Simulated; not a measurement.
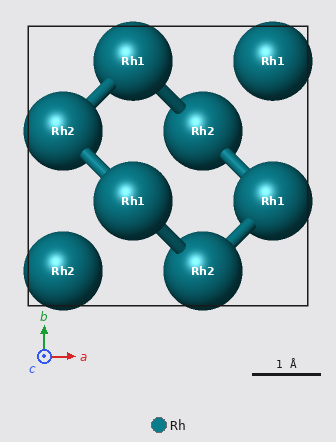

Fig. 1: The structure as given in the input (ball-and-stick view of the cell 4 times as large as that of the calculation, set on its symmetry axes, along the c axis; atoms are numbered from 1 in the order of the input).

# Single-point calculation, with input and output: Rh

System: Rh (Fd-3m, 2 atoms in the cell).
Method: DFT, PBE, all-electron LAPW.

Input
```yaml
crystal:
  lattice:
    - [0.0, 2.0803696383, 2.0803696383]
    - [2.0803696383, 0.0, 2.0803696383]
    - [2.0803696383, 2.0803696383, 0.0]
  atoms:
    - { symbol: Rh, position: [-0.125, -0.125, -0.125] }
    - { symbol: Rh, position: [0.125, 0.125, 0.125] }
kpoints:
  mp_grid: { grid: [13, 13, 13] }
  band_path:
    path:
      - [0.0, 0.0, 0.0]
      - [0.5, 0.0, 0.5]
      - [0.625, 0.25, 0.625]
      - [0.375, 0.375, 0.75]
      - [0.0, 0.0, 0.0]
      - [0.5, 0.5, 0.5]
      - [0.5, 0.25, 0.75]
      - [0.5, 0.0, 0.5]
    npoints: 8
scf:
  occupations: { method: fermi_dirac, width: 0.05 }
  mixing: { algorithm: broyden, beta: 1.5, ndim: 1, preconditioner: none }
  max_iter: 50
hamiltonian:
  xc: pbe
  pseudopotentials: { kind: all_electron, lapw: { basis_error: 0.001 } }
output:
  forces: true
  stress: true
  eigenvalues: true
  populations: true
```

Hardware: 1 thread of Arm Neoverse V2, 24 GiB of memory available, shared host.

Launched with:
```bash
dft run input.yaml --threads 1 --pin off --max-ram 2048MiB --backend cpu --events-out ev --progress --plain --runs-dir out
```

Output
```
Error: invalid value for `scf.mixing.beta`: must be finite and in (0, 1]; got 1.5
```

Outcome

```csv
quantity,value
outcome,refused by the program
space group (tolerance 0.01 Å),Fd-3m (227)
```

What went wrong

The input was spoiled on purpose: mixing far too strong (`scf.mixing`). Undamped mixing lets the charge slosh. The program refused the input: “invalid value for `scf.mixing.beta`: must be finite and in (0, 1]; got 1.5”

Cost: the run behind this (2 atoms in its input) lasted 0.02 s of wall time on one thread of Arm Neoverse V2. The machine was shared, so the time is rough. The program was a development build.
